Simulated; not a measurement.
# How TlS4Br (model structure) absorbs and reflects light

What colour and refractive index does TlS4Br (model structure) have at this level of theory? The cell was made here by substitution or stacking, whether or not such a phase is known. It was built so: All Cl replaced by Br and O replaced by S in the F-43m structure of TlClO4.

Calculated with an electronic-structure code; DFT, PBE, plane-wave PAW, default files, scalar-relativistic, independent-particle optical response without local fields.

### 1. Starting point

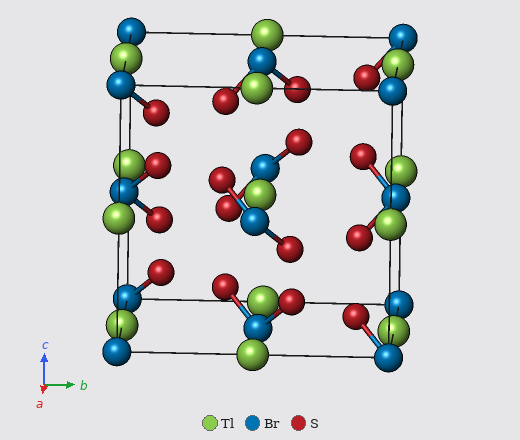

Start, viewed slightly off an axis; thallium green, bromine blue, sulfur red. This picture shows the conventional cell, with its axes. Bonds to atoms that aren't drawn are left out. Some periodic images of atoms are drawn too.

Structure file:

```cif
data_structure
_symmetry_space_group_name_H-M 'F-43m'
_symmetry_Int_Tables_number 216
_cell_length_a 9.9421
_cell_length_b 9.9421
_cell_length_c 9.9421
_cell_angle_alpha 90.000
_cell_angle_beta 90.000
_cell_angle_gamma 90.000
_cell_volume 982.74
loop_
_atom_site_label
_atom_site_type_symbol
_atom_site_symmetry_multiplicity
_atom_site_Wyckoff_symbol
_atom_site_fract_x
_atom_site_fract_y
_atom_site_fract_z
_atom_site_occupancy
Tl1 Tl 4 b 0.50000 0.00000 0.00000 1
Br1 Br 4 a 0.00000 0.00000 0.00000 1
S1 S 16 e 0.37300 0.37300 0.12700 1
```

### 2. Relaxation

The structure was built or cut out here, so it is relaxed before any spectrum is computed.

This step: DFT, PBE, plane-wave PAW, default files, scalar-relativistic, relaxation.

The input, input.yaml:

```yaml
crystal:
  lattice:
    - [0.0, 4.97107241, 4.97107241]
    - [4.97107241, 0.0, 4.97107241]
    - [4.97107241, 4.97107241, 0.0]
  atoms:
    - { symbol: Tl, position: [0.5, 0.5, 0.5] }
    - { symbol: Br, position: [0.0, 0.0, 0.0] }
    - { symbol: S, position: [0.381, 0.873, 0.873] }
    - { symbol: S, position: [0.873, 0.873, 0.873] }
    - { symbol: S, position: [0.873, 0.873, 0.381] }
    - { symbol: S, position: [0.873, 0.381, 0.873] }
kpoints:
  mp_grid: { grid: [4, 4, 4] }
scf:
  occupations: { method: fermi_dirac, width: 0.05 }
hamiltonian:
  xc: pbe
  pseudopotentials: { kind: paw }
output:
  forces: true
  stress: true
relax:
  f_tol: 0.02
  max_steps: 50
  cell: {}
```

Command:

```bash
dft run input.yaml --threads 2 --pin off --max-ram 5120MiB --backend cpu --events-out ev --progress --plain --runs-dir out
```

Numbers of over 12 decimals in the logs are rounded to 6 here.

Log:

```text
Engine: dft, x86_64-unknown-linux-gnu
Pseudopotentials: kind: paw
Pseudopotential: Tl, paw, valence charge 13, recommended cutoff 420 eV (normal), Tl.paw
Pseudopotential: Br, paw, valence charge 7, recommended cutoff 420 eV (normal), Br.paw
Pseudopotential: S, paw, valence charge 6, recommended cutoff 420 eV (normal), S.paw
Functional definition: PBE
  parameter kappa = 0.804
  parameter beta = 0.066725
  exchange = pbe_x(kappa = kappa, mu = beta*pi^2/3)
  correlation = pbe_c(beta = beta)
Crystal: 6 atoms, lattice volume = 245.686 Å³
Basis set: ecut = 420 eV, 4909 PW (Γ), exchange–correlation on 96×96×96 points (8 copies of the dense FFT grid, shifted against one another)
Bands: 28, of which v1, the nominal top of the filled ones, is band 22 counted from 1 (21 counted from 0)
Symmetry: 24 space group operations
Space group: F-43m (ITA 216), of the structure as read, at distance tolerance 6.3e-5 Å
k-points: 8 of 64 (time reversal used)
Non-local potential: Tl, projectors of the file, l = 0: 2, l = 1: 2, l = 2: 2, l = 3: 1
Non-local potential: Br, projectors of the file, l = 0: 2, l = 1: 2, l = 2: 2
Non-local potential: S, projectors of the file, l = 0: 2, l = 1: 2, l = 2: 2
PAW form: soft (Blöchl's): semilocal exchange-correlation on the pseudo side does not see the compensation charge
PAW one-centre angular grid: Tl, 590 points (default); XC on 64 Gauss nodes
PAW one-centre angular grid: Br, 110 points (default); XC on 64 Gauss nodes
PAW one-centre angular grid: S, 110 points (default); XC on 64 Gauss nodes
Initial density: superposition of atomic densities (neutral atoms: chi_scale 0, normalization atom), corrected by the library's trained network
Initial wavefunctions: pseudopotential atomic-orbital guess
Functional: x = pbe(κ = 0.804, μ = 0.219515), c = pbe(β = 0.066725)
SCF iter   1: F=—  HF=-17829.608483 eV  |F-HF|=—  |Δ(HF+E_count)|=         —  Δρ=3.22e-3  dr2=4.39e-2  ethr=1.77e-3  ⟨swp⟩=9.4  Hψ=1252  notcnv=0
preconditioner: auto → LDOS  [insulator: Δε(μ)=0.154 eV  Ē_g=8.789 eV  σ=0.050 eV  W_gap=0.53  n_scr=26 (ndim 8)  ℏωp=15.4 eV  f_vac=0.192  D(μ)=3.88/eV (n_scr^D=14)  ε∞_Penn≈4.1  β→1.0]
SCF iter   2: F=—  HF=-17829.607886 eV  |F-HF|=—  |Δ(HF+E_count)|=   5.97e-4  Δρ=1.49e-3  dr2=8.80e-3  ethr=9.97e-5  ⟨swp⟩=3.0  Hψ=511  notcnv=0  defer=7
SCF iter   3: F=—  HF=-17829.605204 eV  |F-HF|=—  |Δ(HF+E_count)|=   2.68e-3  Δρ=2.96e-4  dr2=2.92e-4  ethr=2.00e-5  ⟨swp⟩=2.0  Hψ=412  notcnv=0  defer=7
SCF iter   4: F=—  HF=-17829.605114 eV  |F-HF|=—  |Δ(HF+E_count)|=   8.99e-5  Δρ=1.07e-4  dr2=3.21e-5  ethr=6.64e-7  ⟨swp⟩=2.0  Hψ=381  notcnv=0  defer=7
SCF iter   5: F=—  HF=-17829.604998 eV  |F-HF|=—  |Δ(HF+E_count)|=   1.16e-4  Δρ=2.11e-5  dr2=1.08e-6  ethr=7.29e-8  ⟨swp⟩=2.0  Hψ=368  notcnv=0  defer=7
SCF iter   6: F=—  HF=-17829.604998 eV  |F-HF|=—  |Δ(HF+E_count)|=   7.02e-7  Δρ=8.62e-6  dr2=2.06e-7  ethr=2.27e-10  ⟨swp⟩=5.0  Hψ=964  notcnv=0
SCF iter   7: F=-17829.604999 eV  HF=-17829.604999 eV  |F-HF|=1.59e-9  |Δ(HF+E_count)|=   4.18e-8  Δρ=1.61e-6  dr2=1.14e-8  ethr=2.27e-10  ⟨swp⟩=5.0  Hψ=824  notcnv=0
SCF 1 converged in 7 iterations: F = -17829.604999 eV  dr2 = 1.14e-8
  greatest PAW one-centre occupation: 0.968 electrons in one spin orbital (limit 2), on the Tl atom at site 0 (counted from 0), in its partial waves of l = 2
relax step   1: F+E_penalty+E_count = -17829.60499854 eV  Δ(F+E_penalty+E_count) = +0.000e0 eV  max|allowed force component| = 4.937e-1 eV/Å  Δτ_max = 0.0000 Å  P = -0.239 GPa  Ω = 245.686 Å³  (7 SCF iters, dr2 threshold 1.00e-7 eV, accepted)
Crystal: 6 atoms, lattice volume = 224.303 Å³
Basis set: ecut = 420 eV, 4381 PW (Γ), exchange–correlation on 96×96×96 points (8 copies of the dense FFT grid, shifted against one another)
Initial density: handed on by an earlier stage of this run
Initial wavefunctions: those handed on with the density
iter 1 solved again at ethr=4.70e-4 eV; its pass at ethr=3.10e-3 eV (dr2=2.07e-1 eV) is discarded
SCF iter   1: F=—  HF=-17830.105987 eV  |F-HF|=—  |Δ(HF+E_count)|=         —  Δρ=8.56e-3  dr2=2.09e-1  ethr=4.70e-4  ⟨swp⟩=2.0  Hψ=1306  notcnv=0
preconditioner: auto → LDOS  [insulator: Δε(μ)=0.180 eV  Ē_g=8.811 eV  σ=0.050 eV  W_gap=0.68  n_scr=26 (ndim 8)  ℏωp=16.1 eV  f_vac=0.174  D(μ)=3.49/eV (n_scr^D=14)  ε∞_Penn≈4.3  β→1.0]
SCF iter   2: F=—  HF=-17830.125801 eV  |F-HF|=—  |Δ(HF+E_count)|=   1.98e-2  Δρ=7.77e-3  dr2=3.30e-1  ethr=4.70e-4  ⟨swp⟩=3.1  Hψ=506  notcnv=0
SCF iter   3: F=—  HF=-17830.046815 eV  |F-HF|=—  |Δ(HF+E_count)|=   7.90e-2  Δρ=9.41e-4  dr2=1.65e-3  ethr=4.70e-4  ⟨swp⟩=3.0  Hψ=419  notcnv=0  defer=6
SCF iter   4: F=—  HF=-17830.046811 eV  |F-HF|=—  |Δ(HF+E_count)|=   4.43e-6  Δρ=3.04e-4  dr2=1.83e-4  ethr=3.76e-6  ⟨swp⟩=2.0  Hψ=384  notcnv=0  defer=6
SCF iter   5: F=—  HF=-17830.046750 eV  |F-HF|=—  |Δ(HF+E_count)|=   6.05e-5  Δρ=6.48e-5  dr2=7.14e-6  ethr=4.16e-7  ⟨swp⟩=2.5  Hψ=408  notcnv=0  defer=6
SCF iter   6: F=—  HF=-17830.046758 eV  |F-HF|=—  |Δ(HF+E_count)|=   8.32e-6  Δρ=2.07e-5  dr2=7.57e-7  ethr=1.36e-9  ⟨swp⟩=5.1  Hψ=966  notcnv=0
SCF iter   7: F=-17830.046759 eV  HF=-17830.046759 eV  |F-HF|=4.73e-8  |Δ(HF+E_count)|=   9.55e-7  Δρ=4.51e-6  dr2=3.06e-8  ethr=1.36e-9  ⟨swp⟩=4.0  Hψ=753  notcnv=0
SCF 2 converged in 7 iterations: F = -17830.046759 eV  dr2 = 3.06e-8
  greatest PAW one-centre occupation: 0.967 electrons in one spin orbital (limit 2), on the Tl atom at site 0 (counted from 0), in its partial waves of l = 2
relax step   2: F+E_penalty+E_count = -17830.04675945 eV  Δ(F+E_penalty+E_count) = -4.418e-1 eV  max|allowed force component| = 5.909e-1 eV/Å  Δτ_max = 0.1092 Å  P = -0.071 GPa  Ω = 224.303 Å³  energy of the carried Pulay correction = +1.007e-3 eV  (7 SCF iters, dr2 threshold 6.00e-7 eV, accepted)
Crystal: 6 atoms, lattice volume = 204.569 Å³
Basis set: ecut = 420 eV, 4015 PW (Γ), exchange–correlation on 96×96×96 points (8 copies of the dense FFT grid, shifted against one another)
iter 1 solved again at ethr=3.06e-4 eV; its pass at ethr=3.10e-3 eV (dr2=1.34e-1 eV) is discarded
SCF iter   1: F=—  HF=-17830.527239 eV  |F-HF|=—  |Δ(HF+E_count)|=         —  Δρ=8.62e-3  dr2=1.35e-1  ethr=3.06e-4  ⟨swp⟩=2.0  Hψ=1309  notcnv=0
preconditioner: auto → LDOS  [metal: Δε(μ)=0.072 eV  Ē_g=9.426 eV  σ=0.050 eV  W_gap=0.34  n_scr=26 (ndim 8)  ℏωp=17.2 eV  f_vac=0.164  D(μ)=6.59/eV (n_scr^D=58)  β→1.0]
SCF iter   2: F=—  HF=-17830.507443 eV  |F-HF|=—  |Δ(HF+E_count)|=   1.98e-2  Δρ=5.36e-3  dr2=9.49e-2  ethr=3.06e-4  ⟨swp⟩=3.0  Hψ=489  notcnv=0
SCF iter   3: F=—  HF=-17830.483934 eV  |F-HF|=—  |Δ(HF+E_count)|=   2.35e-2  Δρ=8.67e-4  dr2=2.38e-3  ethr=2.16e-4  ⟨swp⟩=2.2  Hψ=427  notcnv=0  defer=4
SCF iter   4: F=—  HF=-17830.483440 eV  |F-HF|=—  |Δ(HF+E_count)|=   4.94e-4  Δρ=1.70e-4  dr2=6.30e-5  ethr=5.41e-6  ⟨swp⟩=2.0  Hψ=376  notcnv=0  defer=4
SCF iter   5: F=—  HF=-17830.483393 eV  |F-HF|=—  |Δ(HF+E_count)|=   4.69e-5  Δρ=5.97e-5  dr2=9.65e-6  ethr=1.43e-7  ⟨swp⟩=2.0  Hψ=349  notcnv=0  defer=4
SCF iter   6: F=—  HF=-17830.483395 eV  |F-HF|=—  |Δ(HF+E_count)|=   1.92e-6  Δρ=1.87e-5  dr2=6.66e-7  ethr=2.19e-8  ⟨swp⟩=2.1  Hψ=344  notcnv=0  defer=4
SCF iter   7: F=-17830.483395 eV  HF=-17830.483395 eV  |F-HF|=9.47e-9  |Δ(HF+E_count)|=   5.09e-7  Δρ=2.45e-6  dr2=1.07e-8  ethr=1.36e-9  ⟨swp⟩=4.2  Hψ=794  notcnv=0
SCF 3 converged in 7 iterations: F = -17830.483395 eV  dr2 = 1.07e-8
relax step   3: F+E_penalty+E_count = -17830.48339518 eV  Δ(F+E_penalty+E_count) = -4.366e-1 eV  max|allowed force component| = 5.551e-1 eV/Å  Δτ_max = 0.1248 Å  P = +0.937 GPa  Ω = 204.569 Å³  energy of the carried Pulay correction = +2.022e-3 eV  (7 SCF iters, dr2 threshold 6.00e-7 eV, accepted)
[...]
relax step   4: F+E_penalty+E_count = -17831.14449780 eV  Δ(F+E_penalty+E_count) = -6.611e-1 eV  max|allowed force component| = 3.007e-1 eV/Å  Δτ_max = 0.1948 Å  P = +1.532 GPa  Ω = 202.429 Å³  energy of the carried Pulay correction = +2.137e-3 eV  (8 SCF iters, dr2 threshold 6.00e-7 eV, accepted)
[...]
relax step   5: F+E_penalty+E_count = -17830.96875649 eV  Δ(F+E_penalty+E_count) = +1.757e-1 eV  max|allowed force component| = 9.814e-1 eV/Å  Δτ_max = 0.1929 Å  P = +2.037 GPa  Ω = 220.871 Å³  energy of the carried Pulay correction = +1.177e-3 eV  (8 SCF iters, dr2 threshold 6.00e-7 eV, rejected (line search))
[...]
relax step   6: F+E_penalty+E_count = -17831.27859759 eV  Δ(F+E_penalty+E_count) = -1.341e-1 eV  max|allowed force component| = 1.691e-1 eV/Å  Δτ_max = 0.0469 Å  P = -0.089 GPa  Ω = 218.079 Å³  energy of the carried Pulay correction = +1.318e-3 eV  (11 SCF iters, accepted)
[...]
relax step   7: F+E_penalty+E_count = -17831.29639659 eV  Δ(F+E_penalty+E_count) = -1.780e-2 eV  max|allowed force component| = 3.889e-2 eV/Å  Δτ_max = 0.0390 Å  P = +0.133 GPa  Ω = 220.125 Å³  energy of the carried Pulay correction = +1.215e-3 eV  (7 SCF iters, dr2 threshold 6.00e-7 eV, accepted)
[...]
relax step   8: F+E_penalty+E_count = -17831.29726479 eV  Δ(F+E_penalty+E_count) = -8.682e-4 eV  max|allowed force component| = 2.666e-3 eV/Å  Δτ_max = 0.0056 Å  P = +0.008 GPa  Ω = 220.647 Å³  energy of the carried Pulay correction = +1.189e-3 eV  (6 SCF iters, dr2 threshold 9.45e-8 eV, accepted)
Initial wavefunctions: pseudopotential atomic-orbital guess (no wavefunctions were taken with the density)
iter 1 solved again at ethr=1.25e-7 eV; its pass at ethr=3.10e-3 eV (dr2=5.48e-5 eV) is discarded
SCF iter   1: F=—  HF=-17831.296187 eV  |F-HF|=—  |Δ(HF+E_count)|=         —  Δρ=6.77e-5  dr2=1.67e-6  ethr=1.25e-7  ⟨swp⟩=4.1  Hψ=1841  notcnv=0
preconditioner: auto → LDOS  [metal: Δε(μ)=0.068 eV  Ē_g=9.077 eV  σ=0.050 eV  W_gap=0.31  n_scr=26 (ndim 8)  ℏωp=16.6 eV  f_vac=0.199  D(μ)=12.05/eV (n_scr^D=112)  β→1.0]
SCF iter   2: F=—  HF=-17831.296106 eV  |F-HF|=—  |Δ(HF+E_count)|=   8.08e-5  Δρ=1.78e-5  dr2=5.60e-7  ethr=3.80e-9  ⟨swp⟩=2.2  Hψ=402  notcnv=0
SCF iter   3: F=—  HF=-17831.296106 eV  |F-HF|=—  |Δ(HF+E_count)|=   2.36e-7  Δρ=3.99e-6  dr2=2.87e-8  ethr=1.27e-9  ⟨swp⟩=2.0  Hψ=313  notcnv=0
SCF iter   4: F=—  HF=-17831.296106 eV  |F-HF|=—  |Δ(HF+E_count)|=   5.01e-9  Δρ=6.64e-7  dr2=1.34e-9  ethr=6.53e-11  ⟨swp⟩=2.0  Hψ=305  notcnv=0
SCF iter   5: F=—  HF=-17831.296106 eV  |F-HF|=—  |Δ(HF+E_count)|=  1.53e-10  Δρ=2.75e-7  dr2=2.45e-10  ethr=3.03e-12  ⟨swp⟩=2.2  Hψ=390  notcnv=0
SCF iter   6: F=—  HF=-17831.296106 eV  |F-HF|=—  |Δ(HF+E_count)|=  3.64e-12  Δρ=1.54e-7  dr2=1.42e-10  ethr=1.00e-12  ⟨swp⟩=5.0  Hψ=950  notcnv=0
SCF iter   7: F=-17831.296106 eV  HF=-17831.296106 eV  |F-HF|=0.00e0  |Δ(HF+E_count)|=  2.55e-11  Δρ=2.33e-8  dr2=1.37e-12  ethr=1.00e-12  ⟨swp⟩=3.0  Hψ=882  notcnv=0
SCF 9 converged in 7 iterations: F = -17831.296106 eV  dr2 = 1.37e-12
relax step   9: F+E_penalty+E_count = -17831.29610556 eV  Δ(F+E_penalty+E_count) = +1.159e-3 eV  max|allowed force component| = 2.661e-3 eV/Å  Δτ_max = 0.0000 Å  P = +0.007 GPa  Ω = 220.647 Å³  stress off target by 7.24e-3 GPa  SCF on the basis re-selected at this cell (its energy is not comparable with the rows above)  (7 SCF iters)
basis re-selected at this cell: Δ(F+E_penalty+E_count) = +1.159e-3 eV, ΔP = -0.000 GPa vs the last step (what re-selecting the basis moved, of the pressure what is left beyond the Pulay correction that the steps carried, after the strain that the cell walked since its last selection, with what the two solves' SCF thresholds leave and, on support functions, any second-order correction that the steps lacked; it is no m [...]
SCF converged after 7 iterations
Free energy (F): -17831.296106 eV
Harris-Foulkes:  -17831.296106 eV  (|F-HF|=0.00e0)
Internal energy: -17831.200787 eV  (E = F + TS)
E sigma→0 (E₀):  -17831.248446 eV
Entropy (-TS):   -0.095319 eV (-15.886 meV/atom)
Fermi energy:    2.687570 eV
--- Per-component energies (eV) ---
  E_band       = -214.921214
  E_kinetic    = 877.840853
  E_local      = -2563.671334  (includes V_loc(G=0)·N_el)
  E_nonlocal   = 505.711768
  E_hartree    = 925.059234
  E_xc         = -875.561379
  E_vxc        = -584.139029  (∫ρ·V_xc dr)
  E_paw        = -14809.524309  (= ΣΔE_a)
  E_vpaw       = -300.781989  (= ΣTr[D̂ρ^β])
  E_aug_tail   = 0.000041  (compensation charges beyond the density's cutoff)
  E_ewald      = -1891.055662
  E_smearing   = -0.095319  (= −TS)
  E_closure    = -0.000000  (closes the sum)
  Σ components = -17831.296106   (vs F -17831.296106, Δ=0.00e0)
--- Forces (eV/Å), atoms counted from 1 ---
  atom   1  Tl    -0.00000000     0.00000000     0.00000000
  atom   2  Br     0.00000000    -0.00000000    -0.00000000
  atom   3  S     -0.00266080     0.00266080     0.00266080
  atom   4  S     -0.00266080    -0.00266080    -0.00266080
  atom   5  S      0.00266080     0.00266080    -0.00266080
  atom   6  S      0.00266080    -0.00266080     0.00266080
  max |Σ_I F_I| component: 4.59e-16 eV/Å
--- Stress (GPa, compression-positive) ---
        0.007238       0.000000      -0.000000
        0.000000       0.007238      -0.000000
       -0.000000      -0.000000       0.007238
  P = ⅓ Tr σ = 0.0072 GPa (0.072 kbar)
--- Relaxed structure (8 steps of the walk, 7 accepted, 1 SCFs on fresh bases) ---
  F+E_penalty+E_count = -17831.29610556 eV   max|allowed force component| = 2.661e-3 eV/Å   (the final SCF, on the basis selected at the relaxed cell)
  cell:  # Å, volume = 220.6469 Å³
    - [0, 4.796112, 4.796112]
    - [4.796112, 0, 4.796112]
    - [4.796112, 4.796112, 0]
  atoms:
    - { symbol: Tl, position: [0.5, 0.5, 0.5] }
    - { symbol: Br, position: [-3.416935549246272e-19, -7.778980931262708e-19, 1.519445808069083e-18] }
    - { symbol: S, position: [0.469693, 0.843436, 0.843436] }
    - { symbol: S, position: [0.843436, 0.843436, 0.843436] }
    - { symbol: S, position: [0.843436, 0.843436, 0.469693] }
    - { symbol: S, position: [0.843436, 0.469693, 0.843436] }
```

It took 9.2 s on 2 threads of AMD EPYC 9R45 (Zen 5), shared host; peak memory 0.52 GiB.

Relaxation path:

```csv
step,energy less that of the first step (eV),largest force component (eV/Å),pressure (GPa),volume (Å³)
1,0.0000,0.4937,-0.24,245.69
2,-0.4418,0.5909,-0.07,224.30
3,-0.8784,0.5551,0.94,204.57
4,-1.5395,0.3007,1.53,202.43
5,-1.3638,0.9814,2.04,220.87
6,-1.6736,0.1691,-0.09,218.08
7,-1.6914,0.0389,0.13,220.12
8,-1.6923,0.0027,0.01,220.65
9*,-1.6911,0.0027,0.01,220.65
```

Relaxation steps marked * repeat the geometry before them on a plane-wave basis chosen anew for their cell, so energy and pressure can jump there. Relaxation step 5 was tried and not accepted.

Forces are held to the 24 operations that the run works with; a distortion that breaks them can't arise in this run.

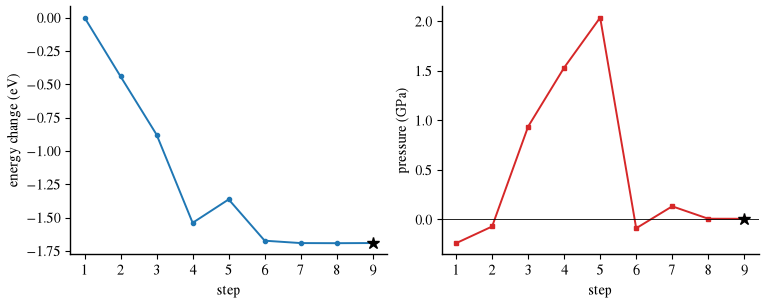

Energy and pressure along the relaxation. Stars mark steps on a basis chosen anew.

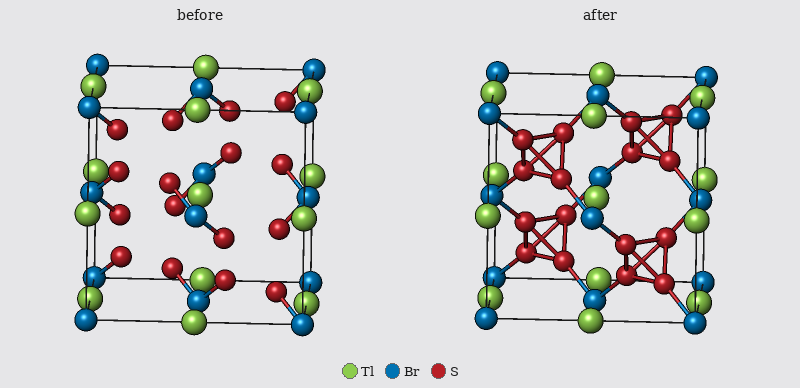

Before and after, at one scale. Bonds to atoms that aren't drawn are left out.

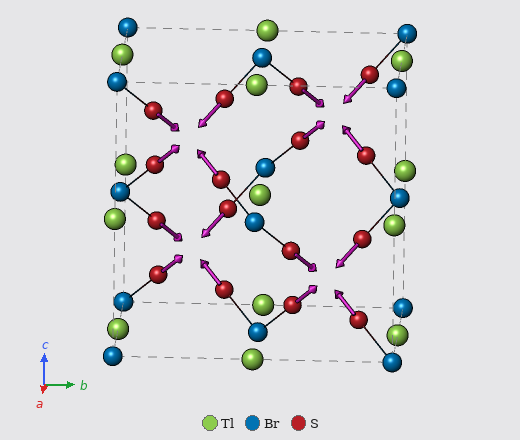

Displacements in the relaxation, exaggerated, measured against the changing cell; the longest in the cell stands for 0.49 Å. Bonds to atoms that aren't drawn are left out. Some periodic images of atoms are drawn too.

```csv
"conventional cell, symmetrised",before,after,change
a (Å),9.942,9.592,-3.5 %
b (Å),9.942,9.592,-3.5 %
c (Å),9.942,9.592,-3.5 %
volume (Å³/atom),40.95,36.77,-10.2 %
```

The atoms that moved most (Å, as changes of fractional coordinates times the final cell):

```csv
atom,dx,dy,dz,length
S4,-0.284,-0.284,-0.284,0.491
S3,-0.284,0.284,0.284,0.491
S6,0.284,-0.284,0.284,0.491
S5,0.284,0.284,-0.284,0.491
```

The relaxed structure:

```cif
data_structure
_symmetry_space_group_name_H-M 'P 1'
_symmetry_Int_Tables_number 1
_cell_length_a 6.7827
_cell_length_b 6.7827
_cell_length_c 6.7827
_cell_angle_alpha 60.000
_cell_angle_beta 60.000
_cell_angle_gamma 60.000
_cell_volume 220.65
loop_
_atom_site_label
_atom_site_type_symbol
_atom_site_fract_x
_atom_site_fract_y
_atom_site_fract_z
_atom_site_occupancy
Tl1 Tl 0.50000 0.50000 0.50000 1
Br2 Br 0.00000 0.00000 0.00000 1
S3 S 0.46969 0.84344 0.84344 1
S4 S 0.84344 0.84344 0.84344 1
S5 S 0.84344 0.84344 0.46969 1
S6 S 0.84344 0.46969 0.84344 1
```

The relaxation ends with a largest force component of 0.0027 eV/Å and a pressure of 0.01 GPa.

(Part 1 of 2 ends here.)

[Logs are printed without paths, hosts, clocks, repeated set-up lines and the standing remarks that a program may print on its own settings, such as how far it seeks lower states.]

[Hosts, paths, dates, database ids (printed as entryN), source tags and the programs' standing remarks are cut or masked in the printed files.]
